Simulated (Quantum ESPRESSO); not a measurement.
# GaN (F-43m): third-order response

Wanted: vibrational spectra of GaN (F-43m) from linear and non-linear response.

Method: DFT LDA, scalar-relativistic, plane waves, PseudoDojo norm-conserving pseudopotentials, in Quantum ESPRESSO 8.0 development, patched.

## Step 1: Starting point

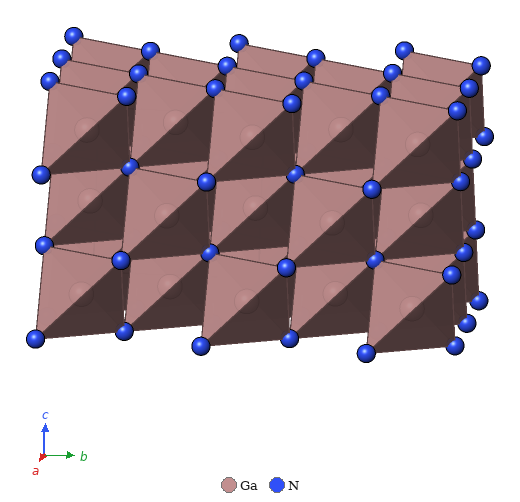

Start, viewed slightly off an axis; gallium pink, nitrogen blue. 2×2×1 cells are drawn. This picture shows the conventional cell, with its axes. Some periodic images of atoms are drawn too.

## Step 2: A probe with smearing

A cheap run with smearing and empty bands tells whether the crystal has a gap, which decides between fixed occupations and smearing later on.

probe.in reads:

```
&control
   calculation = 'scf'
   prefix = 'x'
   outdir = './tmp'
   pseudo_dir = './pseudo'
   tprnfor = .true.
   tstress = .true.
   verbosity = 'high'
/
&system
   ibrav = 0
   nat = 2
   ntyp = 2
   ecutwfc = 84.0
   occupations = 'smearing'
   smearing = 'gaussian'
   degauss = 0.01
/
&electrons
   conv_thr = 1.0d-07
   mixing_beta = 0.7
   electron_maxstep = 100
/
ATOMIC_SPECIES
 Ga     69.7230  Ga.upf
 N      14.0070  N.upf
CELL_PARAMETERS angstrom
    -2.253500610    0.000000000    2.253500610
     0.000000000    2.253500610    2.253500610
    -2.253500610    2.253500610    0.000000000
ATOMIC_POSITIONS crystal
 Ga     0.000000000   0.000000000   0.000000000
 N      0.750000000   0.750000000   0.750000000
K_POINTS automatic
 8 8 8 0 0 0
```

Started as:

```bash
OMP_NUM_THREADS=1 mpirun -n 4 pw.x -nk 4 -in probe.in > probe.out
```

The program printed:

```text
[banners, grids, parts of the stress and lines that vanish by symmetry left out]
Program PWSCF v.8.0dev
     Message from routine setup:
     using ibrav=0 with symmetry is DISCOURAGED, use correct ibrav instead
[...]
kinetic-energy cutoff     =      84.0000  Ry
     charge density cutoff     =     336.0000  Ry
     scf convergence threshold =      1.0E-07
[...]
Exchange-correlation= SLA-PW-NOGX-NOGC
                           (   1   4   0   0   0   0   0)
[...]
24 Sym. Ops. (no inversion) found
[...]
(     0          1          0      )
                  (     0          0          1      )
[...]
(  0.0000000  1.0000000  0.0000000 )
                  (  0.0000000  0.0000000  1.0000000 )
[...]
(     1          0         -1      )
                  (     0          0         -1      )
[...]
(  0.0000000  1.0000000  0.0000000 )
[...]
(    -1          0          1      )
                  (    -1          0          0      )
[...]
(  0.0000000  0.0000000  1.0000000 )
                  (  0.0000000 -1.0000000  0.0000000 )
[...]
number of k points=    29  Gaussian smearing, width (Ry)=  0.0100
[...]
End of self-consistent calculation
[...]
the Fermi energy is    11.2208 ev
!    total energy              =    -173.54813318 Ry
[...]
convergence has been achieved in   8 iterations
[...]
atom    1 type  1   force =     0.00000000    0.00000000    0.00000000
     atom    2 type  2   force =     0.00000000    0.00000000    0.00000000
[...]
Total force =     0.000000     Total SCF correction =     0.000000
[...]
total   stress  (Ry/bohr**3)                   (kbar)     P=      -67.44
[...]
XML data file, charge density, pseudopotentials, collected wavefunctions

   JOB DONE.
```

Elapsed: 3.9 s, on 4 MPI ranks of Intel Xeon at 2.70GHz, shared host; 14 s of CPU time.

Numbers from this step:

- volume per atom: 11.44 Å³
- pressure: -6.744 GPa
- gap on the k-mesh: 1.769 eV

A gap of 1.8 eV opens on this mesh, so the crystal is taken as an insulator; the start stands at -6.7 GPa.

## Step 3: Relaxation

The relaxation runs at a cutoff a fifth above that of the response, since stress converges more slowly with the basis than frequencies do. Forces and stress are brought to rest with tight thresholds.

relax.in reads:

```
&control
   calculation = 'vc-relax'
   prefix = 'x'
   outdir = './tmp'
   pseudo_dir = './pseudo'
   tprnfor = .true.
   tstress = .true.
   forc_conv_thr = 2.0d-05
   etot_conv_thr = 1.0d-07
   nstep = 40
/
&system
   ibrav = 0
   nat = 2
   ntyp = 2
   ecutwfc = 101
   occupations = 'fixed'
   nbnd = 11
/
&electrons
   conv_thr = 1.0d-11
   mixing_beta = 0.7
   electron_maxstep = 100
/
&ions
/
&cell
   press_conv_thr = 0.2
/
ATOMIC_SPECIES
 Ga     69.7230  Ga.upf
 N      14.0070  N.upf
CELL_PARAMETERS angstrom
    -2.253500610    0.000000000    2.253500610
     0.000000000    2.253500610    2.253500610
    -2.253500610    2.253500610    0.000000000
ATOMIC_POSITIONS crystal
 Ga     0.000000000   0.000000000   0.000000000
 N      0.750000000   0.750000000   0.750000000
K_POINTS automatic
 10 10 10 0 0 0
```

Started as:

```bash
OMP_NUM_THREADS=1 mpirun -n 4 pw.x -nk 4 -in relax.in > relax.out
```

The program printed:

```text
[banners, grids, parts of the stress and lines that vanish by symmetry left out]
[banner, memory and clock lines left out]
Program PWSCF v.8.0dev

[...]
kinetic-energy cutoff     =     101.0000  Ry
     charge density cutoff     =     404.0000  Ry
     scf convergence threshold =      1.0E-11
[...]
energy convergence thresh.=      1.0E-07
     force convergence thresh. =      2.0E-05
     press convergence thresh. =      2.0E-01
     Exchange-correlation= SLA-PW-NOGX-NOGC
                           (   1   4   0   0   0   0   0)
[...]
24 Sym. Ops. (no inversion) found
[...]
number of k points=    47
[...]
End of self-consistent calculation
[...]
highest occupied, lowest unoccupied level (ev):    10.2216   11.9913
!    total energy              =    -173.54819754 Ry
[...]
convergence has been achieved in  14 iterations
[...]
atom    1 type  1   force =     0.00000000    0.00000000    0.00000000
     atom    2 type  2   force =     0.00000000    0.00000000    0.00000000
     Total force =     0.000000     Total SCF correction =     0.000000
[...]
total   stress  (Ry/bohr**3)                   (kbar)     P=      -67.78
[...]
number of bfgs steps    =   0
[...]
CELL_PARAMETERS (angstrom)
[...]
ATOMIC_POSITIONS (crystal)
Ga               0.0000000000        0.0000000000        0.0000000000
N                0.7500000000        0.7500000000        0.7500000000
[...]
New effective cutoffs (rho, wfc):  412.17  103.35
[...]
End of self-consistent calculation
[...]
highest occupied, lowest unoccupied level (ev):    10.7917   12.7918
!    total energy              =    -173.54950220 Ry
[...]
convergence has been achieved in   8 iterations
[...]
atom    1 type  1   force =     0.00000000   -0.00000000    0.00000000
     atom    2 type  2   force =     0.00000000    0.00000000    0.00000000
     Total force =     0.000000     Total SCF correction =     0.000000
[...]
total   stress  (Ry/bohr**3)                   (kbar)     P=       -2.92
[...]
number of bfgs steps    =   1
[...]
CELL_PARAMETERS (angstrom)
[...]
ATOMIC_POSITIONS (crystal)
Ga               0.0000000000        0.0000000000       -0.0000000000
N                0.7500000000        0.7500000000        0.7500000000
[...]
New effective cutoffs (rho, wfc):  412.60  103.46
[...]
End of self-consistent calculation
[...]
highest occupied, lowest unoccupied level (ev):    10.8174   12.8277
!    total energy              =    -173.54950433 Ry
[...]
convergence has been achieved in   8 iterations
[...]
atom    1 type  1   force =     0.00000000    0.00000000   -0.00000000
     atom    2 type  2   force =     0.00000000    0.00000000    0.00000000
     Total force =     0.000000     Total SCF correction =     0.000000
[...]
total   stress  (Ry/bohr**3)                   (kbar)     P=        0.19
[...]
number of bfgs steps    =   2
[...]
small trust_radius: resetting bfgs history
[...]
CELL_PARAMETERS (angstrom)
[...]
ATOMIC_POSITIONS (crystal)
Ga              -0.0000000000       -0.0000000000        0.0000000000
N                0.7500000000        0.7500000000        0.7500000000
[...]
New effective cutoffs (rho, wfc):  412.57  103.45
[...]
End of self-consistent calculation
[...]
highest occupied, lowest unoccupied level (ev):    10.8158   12.8255
!    total energy              =    -173.54950434 Ry
[...]
convergence has been achieved in   6 iterations
[...]
atom    1 type  1   force =     0.00000000   -0.00000000    0.00000000
     atom    2 type  2   force =    -0.00000000    0.00000000   -0.00000000
     Total force =     0.000000     Total SCF correction =     0.000000
[...]
total   stress  (Ry/bohr**3)                   (kbar)     P=       -0.01
[...]
bfgs converged in   4 scf cycles and   3 bfgs steps
[...]
End of BFGS Geometry Optimization
     Final enthalpy           =    -173.5495043427 Ry
     File ./tmp/x.bfgs deleted, as requested
[...]
CELL_PARAMETERS (angstrom)
[...]
ATOMIC_POSITIONS (crystal)
Ga              -0.0000000000       -0.0000000000        0.0000000000
N                0.7500000000        0.7500000000        0.7500000000
[...]
Final scf calculation at the relaxed structure.
[...]
kinetic-energy cutoff     =     101.0000  Ry
     charge density cutoff     =     404.0000  Ry
     scf convergence threshold =      1.0E-13
[...]
press convergence thresh. =      2.0E-01
     Exchange-correlation= SLA-PW-NOGX-NOGC
                           (   1   4   0   0   0   0   0)
[...]
24 Sym. Ops. (no inversion) found
[...]
number of k points=    47
[...]
End of self-consistent calculation
[...]
highest occupied, lowest unoccupied level (ev):    10.8158   12.8255
!    total energy              =    -173.54949725 Ry
[...]
convergence has been achieved in  14 iterations
[...]
atom    1 type  1   force =    -0.00000000   -0.00000000    0.00000000
     atom    2 type  2   force =    -0.00000000   -0.00000000    0.00000000
     Total force =     0.000000     Total SCF correction =     0.000000
[...]
total   stress  (Ry/bohr**3)                   (kbar)     P=        0.04
[...]
XML data file, charge density, pseudopotentials, collected wavefunctions
```

The job ended after 34 s (4 MPI ranks; 2.3 min of CPU time).

The steps of the relaxation:

| step | energy less that of the first step (eV) | largest force (eV/Å) | pressure (GPa) | volume (Å³) |
| --- | --- | --- | --- | --- |
| 1 | 0.0000 | 0.0000 | -6.78 | 22.89 |
| 2 | -0.0178 | 0.0000 | -0.29 | 22.11 |
| 3 | -0.0178 | 0.0000 | 0.02 | 22.07 |
| 4 | -0.0178 | 0.0000 | 0.00 | 22.07 |
| 5 | -0.0177 | 0.0000 | 0.00 | 22.07 |

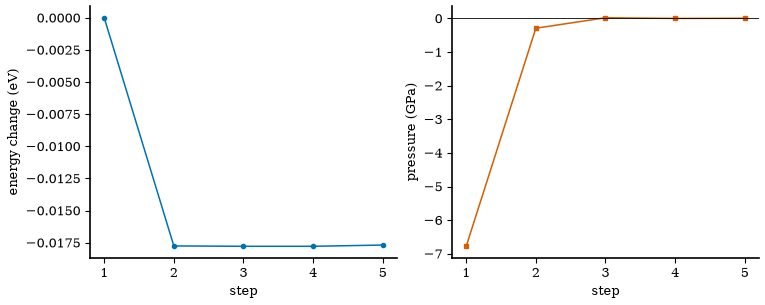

Energy and pressure along the relaxation.

| conventional cell, symmetrised | before | after | change |
| --- | --- | --- | --- |
| a (Å) | 4.507 | 4.453 | -1.2 % |
| b (Å) | 4.507 | 4.453 | -1.2 % |
| c (Å) | 4.507 | 4.453 | -1.2 % |
| volume (Å³/atom) | 11.44 | 11.04 | -3.6 % |

Final coordinates:

```
Ga N
1.0
    -2.22647    0.00000    2.22647
     0.00000    2.22647    2.22647
    -2.22647    2.22647    0.00000
Ga N
1 1
Direct
  0.00000 0.00000 0.00000
  0.75000 0.75000 0.75000
```

The last row of the table of steps is pw.x's closing run on a basis chosen anew for the final cell, so its energy can jump.

This step gave:

| Item | Value |
| --- | --- |
| volume per atom | 11.04 Å³ |
| pressure | 0.004 GPa |
| gap on the k-mesh | 2.010 eV |

The volume changes by -3.6 % from the cell with which this run began.

## Step 4: Self-consistent run for the response

The response is built on this ground state, so it is converged far tighter than an energy would need. With a gap, occupations are fixed, which also allows the response to an electric field.

scf.in reads:

```
&control
   calculation = 'scf'
   prefix = 'x'
   outdir = './tmp'
   pseudo_dir = './pseudo'
   tprnfor = .true.
   tstress = .true.
/
&system
   ibrav = 0
   nat = 2
   ntyp = 2
   ecutwfc = 84.0
   occupations = 'fixed'
   nbnd = 11
/
&electrons
   conv_thr = 1.0d-12
   mixing_beta = 0.7
   electron_maxstep = 100
/
ATOMIC_SPECIES
 Ga     69.7230  Ga.upf
 N      14.0070  N.upf
CELL_PARAMETERS angstrom
    -2.226472965    0.000000000    2.226472965
     0.000000000    2.226472965    2.226472965
    -2.226472965    2.226472965    0.000000000
ATOMIC_POSITIONS crystal
 Ga     0.000000000   0.000000000   0.000000000
 N      0.750000000   0.750000000   0.750000000
K_POINTS automatic
 12 12 12 0 0 0
```

Started as:

```bash
OMP_NUM_THREADS=1 mpirun -n 4 pw.x -nk 4 -in scf.in > scf.out
```

The program printed:

```text
[banners, grids, parts of the stress and lines that vanish by symmetry left out]
[banner, memory and clock lines left out]
Program PWSCF v.8.0dev

[...]
kinetic-energy cutoff     =      84.0000  Ry
     charge density cutoff     =     336.0000  Ry
     scf convergence threshold =      1.0E-12
[...]
Exchange-correlation= SLA-PW-NOGX-NOGC
                           (   1   4   0   0   0   0   0)
[...]
24 Sym. Ops. (no inversion) found
[...]
number of k points=    72
[...]
End of self-consistent calculation
[...]
highest occupied, lowest unoccupied level (ev):    10.8158   12.8255
!    total energy              =    -173.54946738 Ry
[...]
convergence has been achieved in  13 iterations
[...]
atom    1 type  1   force =     0.00000000    0.00000000   -0.00000000
     atom    2 type  2   force =     0.00000000    0.00000000   -0.00000000
     Total force =     0.000000     Total SCF correction =     0.000000
[...]
total   stress  (Ry/bohr**3)                   (kbar)     P=        0.08
[...]
XML data file, charge density, pseudopotentials, collected wavefunctions
```

Wall time 9.6 s (4 MPI ranks).

Read from the output:

```
pressure : 0.008 GPa
```

The cell stands at 0.008 GPa, close enough for phonons.

(Part 1 of 3 ends here.)

[Host names and launcher messages were left out of these logs when they were recorded.]

[Logs are printed without paths, hosts, clocks, repeated set-up lines and the standing remarks that a program may print on its own settings, such as how far it seeks lower states.]

[Hosts, paths, dates, database ids (printed as entryN), source tags and the programs' standing remarks are cut or masked in the printed files.]
